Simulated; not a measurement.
**Single-point calculation of C$_{5}$H$_{11}$Cl (charge +1)**

- system: C$_{5}$H$_{11}$Cl (1-chloro-3-methylbutane), charge +1, multiplicity 2
- method: r2SCAN/6-31G*, UKS

The geometry is that of the parent species in another charge or spin state. The geometry comes from this level: PBE0-D4/def2-TZVP.

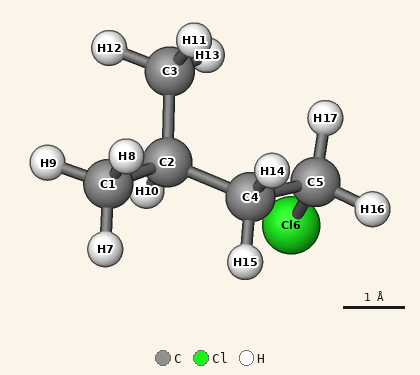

*The input geometry (ball-and-stick view, seen at a tilt; atoms are numbered from 1 in the order of the input).*

Bond lengths as drawn: C–C 1.51 to 1.53 Å, C–Cl 1.79 Å and C–H 1.09 to 1.10 Å.

### Input
```yaml
crystal:
  periodic: [false, false, false]
  atoms:
    - {symbol: C, position_ang: [-0.896880, -1.705110, -0.179170]}
    - {symbol: C, position_ang: [-0.307580, -0.397520, 0.328420]}
    - {symbol: C, position_ang: [1.055590, -0.627420, 0.963920]}
    - {symbol: C, position_ang: [-0.252460, 0.619050, -0.807720]}
    - {symbol: C, position_ang: [0.283370, 1.984940, -0.448640]}
    - {symbol: Cl, position_ang: [-0.706660, 2.796130, 0.802670]}
    - {symbol: H, position_ang: [-1.886120, -1.552830, -0.618660]}
    - {symbol: H, position_ang: [-0.255810, -2.150630, -0.947000]}
    - {symbol: H, position_ang: [-0.997900, -2.432310, 0.630000]}
    - {symbol: H, position_ang: [-0.977790, 0.003770, 1.096990]}
    - {symbol: H, position_ang: [1.782580, -0.968650, 0.219060]}
    - {symbol: H, position_ang: [0.995070, -1.393480, 1.740590]}
    - {symbol: H, position_ang: [1.449030, 0.277500, 1.432190]}
    - {symbol: H, position_ang: [0.391220, 0.226790, -1.607510]}
    - {symbol: H, position_ang: [-1.251510, 0.733600, -1.240160]}
    - {symbol: H, position_ang: [0.279160, 2.647430, -1.313130]}
    - {symbol: H, position_ang: [1.296680, 1.938760, -0.051870]}
basis:
  gaussian:
    orbitals: 6-31G_st_-spherical.json
total_charge: 1
magnetization:
  spin_polarized: true
  initial_magnetization: 1
hamiltonian:
  xc: r2scan
accuracy: high
output: {orbitals: {seedname: orbitals}}
```

Hardware: 1 thread of Intel Xeon @ 2.50GHz (Skylake/Cascade Lake), 32 GiB of memory available, shared host.

Launch command:
```bash
dft run run.yaml --threads 1 --pin off --max-ram 3480MiB --events-out events.jsonl --progress --plain --runs-dir runs
```

### Log
```
Functional definition: r2SCAN
  name "r2SCAN"
  parameter k0 = 0.174
  parameter k1 = 0.065
  parameter a1 = 4.9479
  exchange = r2scan_x(k0 = k0, k1 = k1, a1 = a1)
  correlation = r2scan_c
2820 factors; integrals over basis functions are off by at most 5.3e-9 eV
mean field evaluation 1: about -17852.6517 eV, gradient 6.1e1 eV
mean field evaluation 2: about -17769.1367 eV, gradient 1.2e2 eV
mean field evaluation 4: about -17870.3767 eV, gradient 1.7e1 eV
mean field evaluation 8: about -17872.7146 eV, gradient 1.0e0 eV
mean field evaluation 16: about -17872.7250 eV, gradient 8.8e-2 eV
mean field evaluation 32: about -17872.7251 eV, gradient 4.6e-6 eV
mean field evaluation 64: about -17872.6514 eV, gradient 2.8e0 eV
mean field -17872.72510895 eV, -656.8105331859 hartree, gradient 6.2e-8 eV, S^2 0.751922; 10 other end points of the search recorded, 0 dependent functions left out
reference -17872.72511041 eV, -656.8105332392 hartree; 29, 28 occupied and 81, 82 virtual orbitals, 2820 factors
Total energy: -17872.72511041 eV, -656.8105332392 hartree
```

### Key numbers

| quantity | value |
| --- | --- |
| outcome | converged |
| total energy | −656.810533 hartree |
| basis functions | 110 |
| ⟨S²⟩ | 0.752 |
| SCF solution under orbital rotations | stable |
| HOMO (either spin) | −13.01 eV |
| LUMO (either spin) | −12.74 eV |
| wall time | 85 s |
| peak memory | 0.74 GiB |
